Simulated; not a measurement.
## Run report: CH3, geometry relaxation

System: CH3, multiplicity 2.
Method: r2SCAN/def2-SVP, UKS.

Figures and captions count atoms from 1; the log counts them from 0 in places.

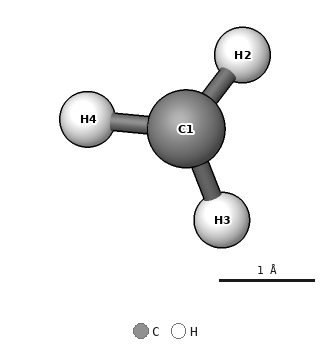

Figure 1. The structure as given in the input (ball-and-stick view, seen on its broad side; atoms are numbered from 1 in the order of the input).

Input:
```yaml
basis:
  gaussian:
    orbitals: def2-SVP
crystal:
  periodic: [false, false, false]
  atoms:
    - symbol: C
      position_ang: [-0.898400, 0.758000, -0.879200]
    - symbol: H
      position_ang: [-1.664200, 0.637600, -1.652700]
    - symbol: H
      position_ang: [-1.396800, 1.201100, -0.011700]
    - symbol: H
      position_ang: [-0.168200, 1.494600, -1.247500]
hamiltonian:
  xc: r2scan
relax: {}
magnetization:
  spin_polarized: true
  initial_magnetization: 1
```

Run on 1 thread of Arm Neoverse V1, 24 GiB of memory available, shared host.

Launch command:
```bash
dft run in.yaml --threads 1 --pin off --max-ram 3480MiB --events-out events.jsonl --progress --plain --runs-dir runs
```

Output:
```
The last accepted step is kept in runs//last_step.txt (removed where the run ends without a failure and the disk answers)
Functional definition: r2SCAN
  name "r2SCAN"
  parameter k0 = 0.174
  parameter k1 = 0.065
  parameter a1 = 4.9479
  exchange = r2scan_x(k0 = k0, k1 = k1, a1 = a1)
  correlation = r2scan_c
332 factors; their error is unknown
mean field evaluation 1: about -1079.7138 eV, gradient 2.1e1 eV
mean field evaluation 2: about -1079.4172 eV, gradient 2.2e1 eV
mean field evaluation 4: about -1082.0973 eV, gradient 2.9e-1 eV
mean field evaluation 8: about -1082.0876 eV, gradient 3.7e-3 eV
mean field -1082.08760617 eV, -39.7659860614 hartree, gradient 2.6e-5 eV, S^2 0.754127; 0 other end points of the search recorded, 0 dependent functions left out
the calculation of the forces begins
reference -1082.08761263 eV, -39.7659862986 hartree; 5, 4 occupied and 24, 25 virtual orbitals, 332 factors
relax step   1: F+E_penalty+E_count = -1082.08760617 eV  Δ(F+E_penalty+E_count) = +0.000e0 eV  max|allowed force component| = 2.117e0 eV/Å  Δτ_max = 0.0000 Å  (23 SCF iters, accepted)
these checks for a lower state are left out or cut short: starts, cluster_reference, orbital_swaps, neighbouring_geometries, increment
332 factors; their error is unknown
mean field evaluation 16: about -1082.3853 eV, gradient 1.5e-1 eV
mean field -1082.38563034 eV, -39.7769382478 hartree, gradient 1.0e-5 eV, S^2 0.755369; 0 other end points of the search recorded, 0 dependent functions left out
the calculation of the forces begins
reference -1082.38563683 eV, -39.7769384861 hartree; 5, 4 occupied and 24, 25 virtual orbitals, 332 factors
relax step   2: F+E_penalty+E_count = -1082.38563034 eV  Δ(F+E_penalty+E_count) = -2.980e-1 eV  max|allowed force component| = 9.955e-1 eV/Å  Δτ_max = 0.1435 Å  (29 SCF iters, accepted)
these checks for a lower state are left out or cut short: starts, cluster_reference, orbital_swaps, neighbouring_geometries, increment
332 factors; their error is unknown
mean field -1082.47412655 eV, -39.7801904235 hartree, gradient 1.6e-5 eV, S^2 0.755670; 0 other end points of the search recorded, 0 dependent functions left out
the calculation of the forces begins
reference -1082.47413283 eV, -39.7801906544 hartree; 5, 4 occupied and 24, 25 virtual orbitals, 332 factors
relax step   3: F+E_penalty+E_count = -1082.47412655 eV  Δ(F+E_penalty+E_count) = -8.850e-2 eV  max|allowed force component| = 4.640e-1 eV/Å  Δτ_max = 0.1552 Å  (28 SCF iters, accepted)
these checks for a lower state are left out or cut short: starts, cluster_reference, orbital_swaps, neighbouring_geometries, increment
332 factors; their error is unknown
mean field evaluation 32: about -1082.4838 eV, gradient 2.2e-4 eV
mean field -1082.48375215 eV, -39.7805441577 hartree, gradient 2.0e-5 eV, S^2 0.755891; 0 other end points of the search recorded, 0 dependent functions left out
the calculation of the forces begins
reference -1082.48375849 eV, -39.7805443905 hartree; 5, 4 occupied and 24, 25 virtual orbitals, 332 factors
relax step   4: F+E_penalty+E_count = -1082.48375215 eV  Δ(F+E_penalty+E_count) = -9.626e-3 eV  max|allowed force component| = 1.574e-2 eV/Å  Δτ_max = 0.0138 Å  (28 SCF iters, accepted)
these checks for a lower state are left out or cut short: starts, cluster_reference, orbital_swaps, neighbouring_geometries, increment
332 factors; their error is unknown
mean field -1082.48377347 eV, -39.7805449413 hartree, gradient 9.6e-6 eV, S^2 0.755883; 0 other end points of the search recorded, 0 dependent functions left out
the calculation of the forces begins
reference -1082.48377980 eV, -39.7805451740 hartree; 5, 4 occupied and 24, 25 virtual orbitals, 332 factors
relax step   5: F+E_penalty+E_count = -1082.48377347 eV  Δ(F+E_penalty+E_count) = -2.132e-5 eV  max|allowed force component| = 5.140e-4 eV/Å  Δτ_max = 0.0020 Å  (21 SCF iters, accepted)
```

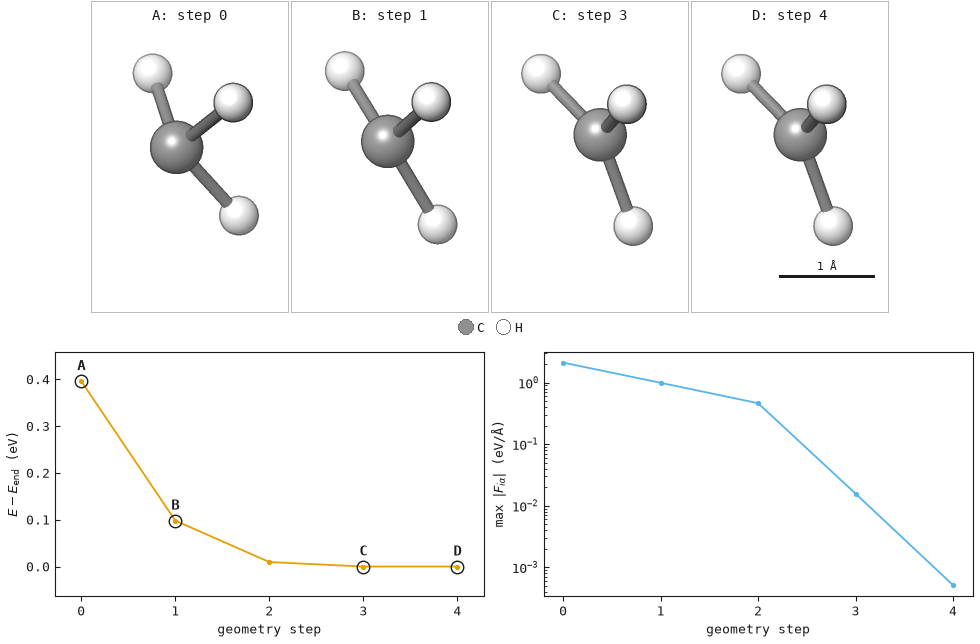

Figure 2. Frames of the relaxation (ball-and-stick view, seen at a tilt) above the curves, on which the letters mark them (the first geometry is step 0 here and step 1 in the log).

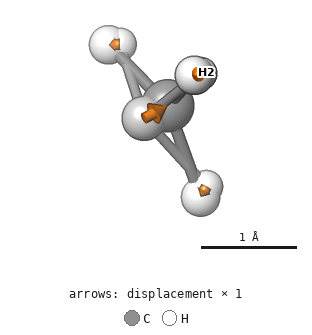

Figure 3. Start (faint) and end (solid) with the displacements as orange arrows, at true length (ball-and-stick view, seen at a tilt). The two geometries are laid on each other by the best rigid fit. The atom that moves furthest after the best rigid fit is C1 (0.30 Å). Largest moves by element: C 0.30 Å, H 0.13 Å. Among the contacts that change: C1–H2 1.095 → 1.090 Å. Among the angles that change: H2–C1–H3 106.6° → 120.0°, H2–C1–H4 107.5° → 120.0°. After 4 geometry steps the energy has fallen by 0.396 eV. The largest force component goes from 2.1 to 0.00051 eV/Å. (Atoms are counted from 1 in the order of the input.)

```
332 factors; their error is unknown
mean field -1082.48377347 eV, -39.7805449413 hartree, gradient 1.1e-5 eV, S^2 0.755883; 1 other end points of the search recorded, 0 dependent functions left out
the calculation of the forces begins
reference -1082.48377980 eV, -39.7805451740 hartree; 5, 4 occupied and 24, 25 virtual orbitals, 332 factors
Total energy: -1082.48377980 eV, -39.7805451740 hartree
Atom 0 at    -1.031863     1.022767    -0.947762 Å, force    -0.000268     0.000116     0.000039 eV/Å
Atom 1 at    -1.658105     0.516329    -1.682709 Å, force    -0.000188    -0.000281    -0.000404 eV/Å
Atom 2 at    -1.372585     1.121531     0.083236 Å, force    -0.000052     0.000028     0.000514 eV/Å
Atom 3 at    -0.065047     1.430674    -1.243865 Å, force     0.000508     0.000136    -0.000149 eV/Å
Dipole moment:    -0.000017     0.000036    -0.000006 e Å
```

Trajectory as extended XYZ (Å, eV, eV/Å), 5 frames, from step=1 to step=5:
```
4
Properties=species:S:1:pos:R:3:forces:R:3 step=1 energy=-1082.08761
C    -0.8984    0.7580   -0.8792   -0.9089   2.1166  -0.5898
H    -1.6642    0.6376   -1.6527    0.0783  -0.9029  -0.1994
H    -1.3968    1.2011   -0.0117    0.1927  -0.6028   0.6978
H    -0.1682    1.4946   -1.2475    0.6378  -0.6109   0.0914
4
Properties=species:S:1:pos:R:3:forces:R:3 step=2 energy=-1082.38563
C    -0.9610    0.8830   -0.9115   -0.4942   0.9955  -0.2587
H    -1.6868    0.5594   -1.6985    0.6147   0.0262   0.5883
H    -1.3993    1.1681    0.0771    0.4143  -0.3929  -0.6281
H    -0.0805    1.4807   -1.2582   -0.5348  -0.6288   0.2986
4
Properties=species:S:1:pos:R:3:forces:R:3 step=3 energy=-1082.47413
C    -1.0294    1.0179   -0.9465   -0.0041   0.0075  -0.0024
H    -1.6513    0.5241   -1.6743   -0.2802  -0.2302  -0.3292
H    -1.3693    1.1220    0.0704   -0.1520   0.0417   0.4640
H    -0.0776    1.4274   -1.2407    0.4363   0.1810  -0.1324
4
Properties=species:S:1:pos:R:3:forces:R:3 step=4 energy=-1082.48375
C    -1.0309    1.0210   -0.9473   -0.0038   0.0052  -0.0010
H    -1.6587    0.5167   -1.6832    0.0113   0.0062   0.0117
H    -1.3731    1.1221    0.0835    0.0068  -0.0032  -0.0157
H    -0.0649    1.4315   -1.2442   -0.0142  -0.0083   0.0050
4
Properties=species:S:1:pos:R:3:forces:R:3 step=5 energy=-1082.48377
C    -1.0319    1.0228   -0.9478   -0.0003   0.0001   0.0000
H    -1.6581    0.5163   -1.6827   -0.0002  -0.0003  -0.0004
H    -1.3726    1.1215    0.0832   -0.0001   0.0000   0.0005
H    -0.0650    1.4307   -1.2439    0.0005   0.0001  -0.0001
```

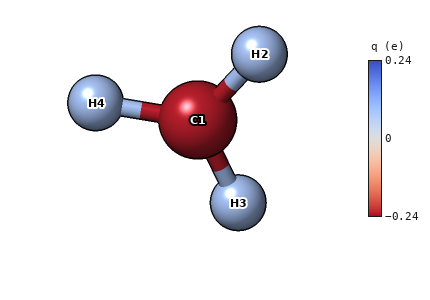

Figure 4. Mulliken charges, as the colour of each atom (ball-and-stick view, seen at a tilt; atoms are numbered from 1 in the order of the input). By element: C −0.23 and H +0.08 e.

Results in brief:

- outcome: converged
- total energy: −39.780545 hartree
- basis functions: 29
- largest force: 0.001 eV/Å
- ⟨S²⟩: 0.756
- SCF solution under orbital rotations: stable
- dipole moment: 0.00 D
- wall time: 5.1 s
- peak memory: 0.098 GiB
